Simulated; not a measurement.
# CoSi2/CaF2/CoSi2: conductance against the thickness of the layer, part 2 of 6

Wanted: T(E), the conductance and its decay constant for CoSi2/CaF2/CoSi2. Both electrodes are CoSi2 fluorite(111); the barrier is CaF2 fluorite(111) (whole trilayers). In the first transport cell, after relaxation, the nearest pair of electrode and barrier is Si–F at 3.02 Å, along the normal, too long for a bond, at the lower face and Si–F at 3.02 Å, along the normal, too long for a bond, at the upper one. A gap without bonds adds to the barrier. All share a net of side 3.79 Å, which strains the lower electrode by +0.0 % and the barrier by -2.7 %, against typed lattice constants near PBE's. The first steps treat the bulk electrodes alone.

PBE DFT, plane waves, PAW files (the session's first sound run).

So far. Step 2 (Layer spacing of the electrode): Little changed from the start: no atom moved by 0.005 Å and no cell edge by 0.1 %.

## 3. Relaxation

System of this step: CoSi2/CaF2/CoSi2. The cell holds 17 atoms: 6 Si, 2 Co, 6 F and 3 Ca. Cell: a = 3.790 Å, b = 3.790 Å, c = 33.754 Å, α = 90.0°, β = 90.0°, γ = 120.0°. Vacuum lies along c.

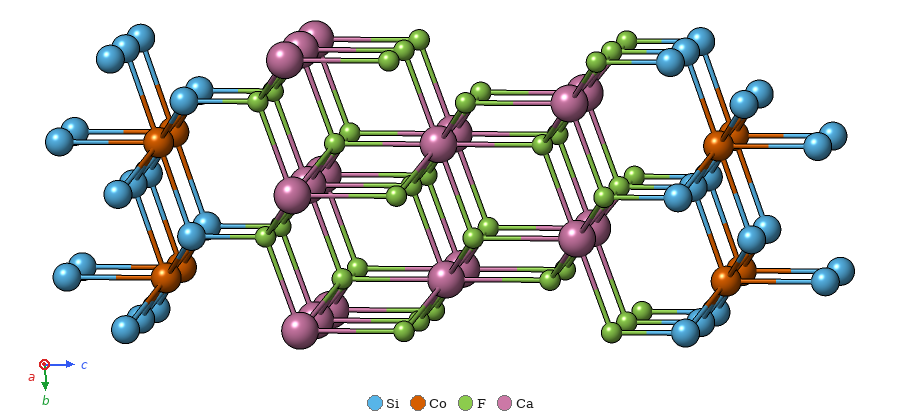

The cell of this step (silicon blue, cobalt orange, fluorine green, calcium pink). Bonds to atoms that aren't drawn are left out. 2×2×1 cells are drawn. Some periodic images of atoms are drawn too.

The starting distances are typed guesses, too rough for a quantity that is exponential in distance. A short slab in vacuum serves: only the barrier and the layers next to it are taken over, and later cells can add or drop layers in the barrier's middle. The dipole correction removes the field that unlike faces would set up across the vacuum.

File input.yaml:

```yaml
crystal:
  lattice:
    - [3.79, 0.0, 0.0]
    - [-1.895, 3.2822362803, 0.0]
    - [0.0, 0.0, 33.7539868031]
  atoms:
    - { symbol: Si, position: [0.33333333, 0.66666667, 0.2370090398] }
    - { symbol: Si, position: [0.0, 0.0, 0.2828502946] }
    - { symbol: Co, position: [0.33333333, 0.66666667, 0.3057709221] }
    - { symbol: Si, position: [0.66666667, 0.33333333, 0.3286915495] }
    - { symbol: F, position: [0.66666667, 0.33333333, 0.3799447543] }
    - { symbol: Ca, position: [0.0, 0.0, 0.4039558035] }
    - { symbol: F, position: [0.33333333, 0.66666667, 0.4279668526] }
    - { symbol: F, position: [0.0, 0.0, 0.4759889509] }
    - { symbol: Ca, position: [0.33333333, 0.66666667, 0.5] }
    - { symbol: F, position: [0.66666667, 0.33333333, 0.5240110491] }
    - { symbol: F, position: [0.33333333, 0.66666667, 0.5720331474] }
    - { symbol: Ca, position: [0.66666667, 0.33333333, 0.5960441965] }
    - { symbol: F, position: [0.0, 0.0, 0.6200552457] }
    - { symbol: Si, position: [0.0, 0.0, 0.6713084505] }
    - { symbol: Co, position: [0.33333333, 0.66666667, 0.6942290779] }
    - { symbol: Si, position: [0.66666667, 0.33333333, 0.7171497054] }
    - { symbol: Si, position: [0.33333333, 0.66666667, 0.7629909602] }
kpoints:
  mp_grid: { grid: [8, 8, 1] }
scf:
  occupations: { method: fermi_dirac, width: 0.1 }
  max_iter: 150
hamiltonian:
  xc: pbe
efield:
  axis: 3
  dipole_correction: true
relax:
  f_tol: 0.04
  max_steps: 60
output:
  forces: true
```

Command:

```
> dft run input.yaml --threads 8 --pin off --max-ram 24576MiB --backend cpu --events-out ev --progress --plain --runs-dir out
```

Numbers of over 12 decimals in the logs are rounded to 6 here.

What it wrote:

```text
[...]
Crystal: 17 atoms, lattice volume = 419.889 Å³
Basis set: ecut = 420 eV, 8225 PW (Γ), exchange–correlation on 54×54×480 points (8 copies of the dense FFT grid, shifted against one another)
Bands: 82, of which v1, the nominal top of the filled ones, is band 65 counted from 1 (64 counted from 0)
Symmetry: 6 space group operations
k-points: 10 of 64 (time reversal used)
[...]
SCF iter   1: F=—  HF=-24382.857500 eV  |F-HF|=—  |Δ(HF+E_count)|=         —  Δρ=4.79e-3  dr2=1.85e-1  ethr=1.77e-3  p=0.000 e·Å  D=4.09e-14 V/Å  ΔV_dip=-0.00 eV  dr2_dipole=6.83e-7  V_vac-E_F(+/−)=5.19/5.19 eV  ⟨swp⟩=15.6  Hψ=5752  notcnv=0  defer=5
efield: sawtooth ramp at fractional position 0.9500 (placed from the atoms, in the widest stretch of the axis that holds none; the zero of the levels goes with the place), width 0.1000; the density the first Hamiltonian is built on has a dipole p = 0.000 e·Å; the dipole correction subtracts the counter field D = 4.09e-14 V/Å, which shifts the + side's vacuum level by -0.00 eV against the − side's; the planar-averaged density in the ramp window peaks in size at 4.8e-5 e/Å³
[...]
SCF iter   2: F=—  HF=-24382.877690 eV  |F-HF|=—  |Δ(HF+E_count)|=   2.02e-2  Δρ=5.65e-3  dr2=2.01e-1  ethr=1.42e-4  p=-0.000 e·Å  D=-2.00e-5 V/Å  ΔV_dip=0.00 eV  dr2_dipole=4.04e-7  V_vac-E_F(+/−)=5.43/5.43 eV  ⟨swp⟩=4.9  Hψ=2031  notcnv=0  defer=21
[...]
SCF iter   7: F=-24382.817833 eV  HF=-24382.817837 eV  |F-HF|=3.79e-6  |Δ(HF+E_count)|=   5.94e-8  Δρ=5.09e-5  dr2=7.74e-6  ethr=3.08e-8  p=0.000 e·Å  D=1.16e-7 V/Å  ΔV_dip=-0.00 eV  dr2_dipole=6.93e-12  V_vac-E_F(+/−)=5.40/5.40 eV  ⟨swp⟩=4.5  Hψ=2565  notcnv=0
SCF 1 converged in 7 iterations: F = -24382.817833 eV  dr2 = 7.74e-6
[...]
relax step   1: F+E_penalty+E_count = -24382.81783330 eV  Δ(F+E_penalty+E_count) = +0.000e0 eV  max|allowed force component| = 3.023e0 eV/Å  Δτ_max = 0.0000 Å  (7 SCF iters, dr2 threshold 4.00e-5 eV, accepted)
[...]
SCF iter   1: F=—  HF=-24383.180269 eV  |F-HF|=—  |Δ(HF+E_count)|=         —  Δρ=3.32e-3  dr2=4.27e-1  ethr=2.51e-4  p=0.000 e·Å  D=1.16e-7 V/Å  ΔV_dip=-0.00 eV  dr2_dipole=6.27e-12  V_vac-E_F(+/−)=5.48/5.48 eV  ⟨swp⟩=1.7  Hψ=3022  notcnv=0  defer=12
efield: sawtooth ramp at fractional position 0.9500 (handed on by an earlier solve), width 0.1000; the density the first Hamiltonian is built on has a dipole p = 0.000 e·Å; the dipole correction subtracts the counter field D = 1.16e-7 V/Å, which shifts the + side's vacuum level by -0.00 eV against the − side's; the planar-averaged density in the ramp window peaks in size at 2.0e-6 e/Å³
eigensolver tolerance schedule calibrated: the retry pair's looser diagonalisation under-reported the residual by θ = 0.23 (0.22/decade); ethr = c·dr2/N_el runs at the constant in force after the calibration composes with the one it found (an armed cap, an earlier calibration), c = 2.2e-2
[...]
SCF iter   2: F=—  HF=-24383.151473 eV  |F-HF|=—  |Δ(HF+E_count)|=   2.88e-2  Δρ=5.20e-3  dr2=2.08e-1  ethr=7.08e-5  p=0.000 e·Å  D=1.10e-6 V/Å  ΔV_dip=-0.00 eV  dr2_dipole=9.70e-10  V_vac-E_F(+/−)=5.43/5.43 eV  ⟨swp⟩=5.4  Hψ=2608  notcnv=0  defer=19
[...]
SCF iter   6: F=-24383.117704 eV  HF=-24383.117707 eV  |F-HF|=2.91e-6  |Δ(HF+E_count)|=   2.06e-5  Δρ=7.60e-5  dr2=2.05e-5  ethr=1.66e-8  p=-0.000 e·Å  D=-6.32e-8 V/Å  ΔV_dip=0.00 eV  dr2_dipole=3.72e-13  V_vac-E_F(+/−)=5.41/5.41 eV  ⟨swp⟩=3.0  Hψ=3224  notcnv=0
SCF 2 converged in 6 iterations: F = -24383.117704 eV  dr2 = 2.05e-5
relax step   2: F+E_penalty+E_count = -24383.11770381 eV  Δ(F+E_penalty+E_count) = -2.999e-1 eV  max|allowed force component| = 2.060e0 eV/Å  Δτ_max = 0.0688 Å  (6 SCF iters, dr2 threshold 1.00e-4 eV, accepted)
[...]
SCF iter   7: F=-24383.590935 eV  HF=-24383.590935 eV  |F-HF|=4.33e-7  |Δ(HF+E_count)|=   8.00e-7  Δρ=5.15e-5  dr2=7.62e-6  ethr=5.61e-8  p=-0.000 e·Å  D=-1.02e-7 V/Å  ΔV_dip=0.00 eV  dr2_dipole=2.14e-10  V_vac-E_F(+/−)=5.38/5.38 eV  ⟨swp⟩=4.0  Hψ=2428  notcnv=0
SCF 3 converged in 7 iterations: F = -24383.590935 eV  dr2 = 7.62e-6
relax step   3: F+E_penalty+E_count = -24383.59093492 eV  Δ(F+E_penalty+E_count) = -4.732e-1 eV  max|allowed force component| = 8.878e-1 eV/Å  Δτ_max = 0.1361 Å  (7 SCF iters, dr2 threshold 1.00e-4 eV, accepted)
[... from here on, the SCF cycles and remarks between the steps are left out ...]
relax step   4: F+E_penalty+E_count = -24383.85672271 eV  Δ(F+E_penalty+E_count) = -2.658e-1 eV  max|allowed force component| = 3.916e-1 eV/Å  Δτ_max = 0.1909 Å  (7 SCF iters, dr2 threshold 1.00e-4 eV, accepted)
relax step   5: F+E_penalty+E_count = -24384.00204410 eV  Δ(F+E_penalty+E_count) = -1.453e-1 eV  max|allowed force component| = 1.184e-1 eV/Å  Δτ_max = 0.1937 Å  (7 SCF iters, dr2 threshold 2.85e-5 eV, accepted)
relax step   6: F+E_penalty+E_count = -24384.07983043 eV  Δ(F+E_penalty+E_count) = -7.779e-2 eV  max|allowed force component| = 1.007e-1 eV/Å  Δτ_max = 0.1946 Å  (10 SCF iters, accepted)
relax step   7: F+E_penalty+E_count = -24384.13110644 eV  Δ(F+E_penalty+E_count) = -5.128e-2 eV  max|allowed force component| = 5.946e-2 eV/Å  Δτ_max = 0.1922 Å  (10 SCF iters, accepted)
relax step   8: F+E_penalty+E_count = -24384.16057697 eV  Δ(F+E_penalty+E_count) = -2.947e-2 eV  max|allowed force component| = 3.203e-2 eV/Å  Δτ_max = 0.1933 Å  (10 SCF iters, accepted)
relax step   9: F+E_penalty+E_count = -24384.17186111 eV  Δ(F+E_penalty+E_count) = -1.128e-2 eV  max|allowed force component| = 1.746e-2 eV/Å  Δτ_max = 0.1884 Å  (10 SCF iters, accepted)
relax step  10: F+E_penalty+E_count = -24384.17289294 eV  Δ(F+E_penalty+E_count) = -1.032e-3 eV  max|allowed force component| = 2.847e-2 eV/Å  Δτ_max = 0.0702 Å  (8 SCF iters, accepted)
relax step  11: F+E_penalty+E_count = -24384.17280487 eV  Δ(F+E_penalty+E_count) = +8.808e-5 eV  max|allowed force component| = 5.136e-2 eV/Å  Δτ_max = 0.0453 Å  (8 SCF iters, rejected (line search))
SCF iter   1: F=—  HF=-24384.175170 eV  |F-HF|=—  |Δ(HF+E_count)|=         —  Δρ=1.76e-3  dr2=2.51e-2  ethr=1.85e-4  p=-0.000 e·Å  D=-1.48e-8 V/Å  ΔV_dip=0.00 eV  dr2_dipole=5.78e-11  V_vac-E_F(+/−)=5.19/5.19 eV  ⟨swp⟩=3.0  Hψ=1605  notcnv=0  defer=53
[...]
SCF iter   7: F=-24384.173160 eV  HF=-24384.173159 eV  |F-HF|=3.08e-7  |Δ(HF+E_count)|=   2.83e-7  Δρ=5.95e-6  dr2=8.19e-8  ethr=7.69e-11  p=-0.000 e·Å  D=-3.40e-8 V/Å  ΔV_dip=0.00 eV  dr2_dipole=2.93e-13  V_vac-E_F(+/−)=5.18/5.18 eV  ⟨swp⟩=4.1  Hψ=3582  notcnv=0
[...]
SCF 12 converged in 7 iterations: F = -24384.173160 eV  dr2 = 8.19e-8
relax step  12: F+E_penalty+E_count = -24384.17315981 eV  Δ(F+E_penalty+E_count) = -2.669e-4 eV  max|allowed force component| = 6.043e-4 eV/Å  Δτ_max = 0.0223 Å  (7 SCF iters, accepted)
SCF converged after 7 iterations
Free energy (F): -24384.173160 eV
[...]
Internal energy: -24384.056785 eV  (E = F + TS)
E sigma→0 (E₀):  -24384.114972 eV
Entropy (-TS):   -0.116375 eV (-6.846 meV/atom)
Fermi energy:    2.918313 eV
Dipole field:    D = 0.000000 V/Å  (p = 0.000001 e·Å, saw-weighted, corrected)
Work function:   Φ+ = 5.1842 eV   Φ− = 5.1843 eV
Levels:          The Fermi level and band energies are counted from a zero that moves with the ramp; work functions are not
Vacuum region:   at the solve's end the planar-averaged density reaches 2.22e-5 e/Å³ inside the ramp window [0.9204, 0.0796] (bound 1e-5 e/Å³); by the running means of the window's planes the mean density over a ramp is at most 1.70e-5 e/Å³, which is held to the bound (the quickstart, § The vacuum guard, A window that rings)
[...]
--- Forces (eV/Å), atoms counted from 1 ---
  atom   1  Si     0.00000000     0.00000000    -0.00047692
  atom   2  Si     0.00000000    -0.00000000    -0.00025338
  atom   3  Co     0.00000000    -0.00000000     0.00010774
  atom   4  Si    -0.00000000    -0.00000000    -0.00002460
  atom   5  F      0.00000000    -0.00000000    -0.00060412
  atom   6  Ca     0.00000000     0.00000000     0.00030761
  atom   7  F      0.00000000     0.00000000     0.00040611
  atom   8  F     -0.00000000    -0.00000000    -0.00012597
  atom   9  Ca    -0.00000000    -0.00000000    -0.00001729
  atom  10  F      0.00000000     0.00000000     0.00014086
  atom  11  F      0.00000000    -0.00000000    -0.00041023
  atom  12  Ca     0.00000000    -0.00000000    -0.00029431
  atom  13  F      0.00000000     0.00000000     0.00059757
  atom  14  Si    -0.00000000     0.00000000     0.00002460
  atom  15  Co     0.00000000     0.00000000    -0.00010874
  atom  16  Si     0.00000000     0.00000000     0.00025247
  atom  17  Si     0.00000000    -0.00000000     0.00048113
  max |Σ_I F_I| component: 2.53e-6 eV/Å
--- Relaxed structure (12 steps of the walk, 11 accepted, 0 SCFs on fresh bases) ---
  F+E_penalty+E_count = -24384.17315981 eV   max|allowed force component| = 6.043e-4 eV/Å
  atoms:
    - { symbol: Si, position: [0.333333, 0.666667, 0.201425] }
    - { symbol: Si, position: [5.3475107952444886e-18, 2.3756468935979124e-17, 0.242312] }
    - { symbol: Co, position: [0.333333, 0.666667, 0.268571] }
    - { symbol: Si, position: [0.666667, 0.333333, 0.288451] }
    - { symbol: F, position: [0.666667, 0.333333, 0.377982] }
    - { symbol: Ca, position: [1.2911737719944184e-17, 3.8884922785378516e-17, 0.403169] }
    - { symbol: F, position: [0.333333, 0.666667, 0.428105] }
    - { symbol: F, position: [1.288906664115644e-17, 3.883958062780303e-17, 0.475083] }
    - { symbol: Ca, position: [0.333333, 0.666667, 0.500000] }
    - { symbol: F, position: [0.666667, 0.333333, 0.524917] }
    - { symbol: F, position: [0.333333, 0.666667, 0.571895] }
    - { symbol: Ca, position: [0.666667, 0.333333, 0.596831] }
    - { symbol: F, position: [1.3434961046254987e-17, 3.993136943800012e-17, 0.622018] }
    - { symbol: Si, position: [2.071886031785574e-17, 5.449916798120162e-17, 0.711549] }
    - { symbol: Co, position: [0.333333, 0.666667, 0.731429] }
    - { symbol: Si, position: [0.666667, 0.333333, 0.757688] }
    - { symbol: Si, position: [0.333333, 0.666667, 0.798575] }
```

Run time: 59 s. Hardware: 8 threads of Arm Neoverse V1, shared host; peak memory 1.6 GiB.

Step by step:

```csv
step,energy less that of the first step (eV),largest force component (eV/Å)
1,0.0000,3.0226
2,-0.2999,2.0604
3,-0.7731,0.8878
4,-1.0389,0.3916
5,-1.1842,0.1184
6,-1.2620,0.1007
7,-1.3133,0.0595
8,-1.3427,0.0320
9,-1.3540,0.0175
10,-1.3551,0.0285
11,-1.3550,0.0514
12,-1.3553,0.0006
```

Relaxation step 11 was tried and not accepted.

Forces are held to the 6 operations that the run works with; a distortion that breaks them can't arise in this run.

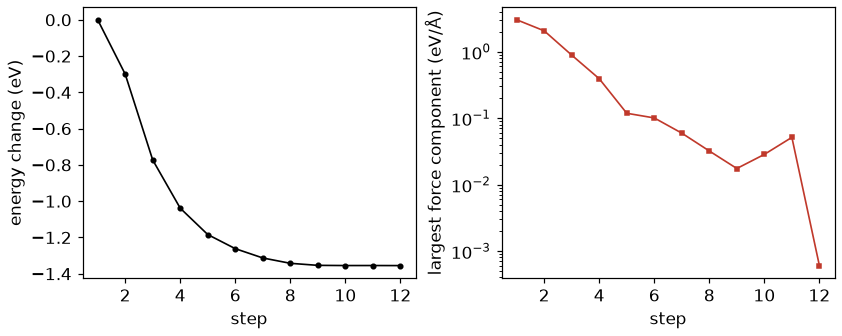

Energy and largest force along the relaxation.

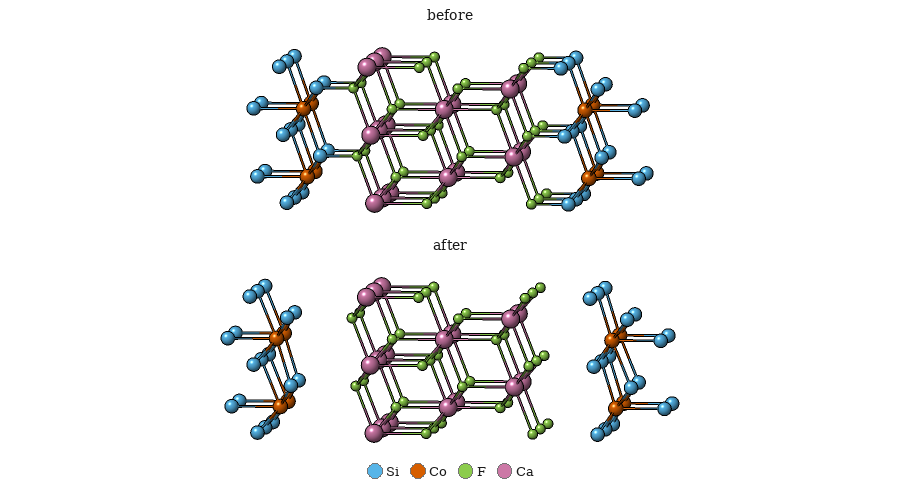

The structure before and after the relaxation, drawn at the same scale. Bonds to atoms that aren't drawn are left out.

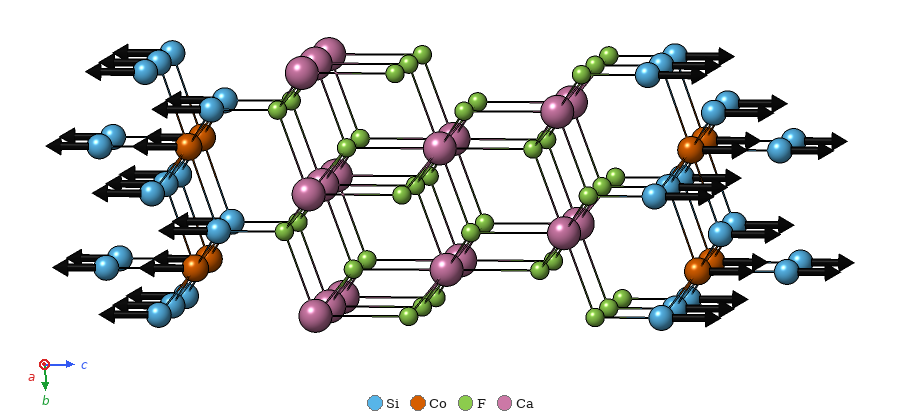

Displacements in the relaxation, scaled; the longest in the cell stands for 1.37 Å. Bonds to atoms that aren't drawn are left out. 2×2×1 cells are drawn. Some periodic images of atoms are drawn too.

The atoms that moved most (Å):

```csv
atom,dx,dy,dz,length
Si16,0.000,0.000,1.368,1.368
Si2,0.000,0.000,-1.368,1.368
Si14,0.000,0.000,1.358,1.358
Si4,0.000,0.000,-1.358,1.358
Co15,0.000,0.000,1.256,1.256
Co3,0.000,0.000,-1.256,1.256
Si17,0.000,0.000,1.201,1.201
Si1,0.000,0.000,-1.201,1.201
```

Numbers from this step:

* free energy: -24384.1732 eV
* Fermi energy: 2.918 eV

The largest force component on a free atom ends at 6.0e-4 eV/Å. At one or more of this run's solves the program warned of density in the dipole ramp over its bound, where dipole, forces and levels can be off.

[end of part 2 of 6]

[Logs are printed without paths, hosts, clocks, repeated set-up lines and the standing remarks that a program may print on its own settings, such as how far it seeks lower states.]

[Hosts, paths, dates, database ids (printed as entryN), source tags and the programs' standing remarks are cut or masked in the printed files.]
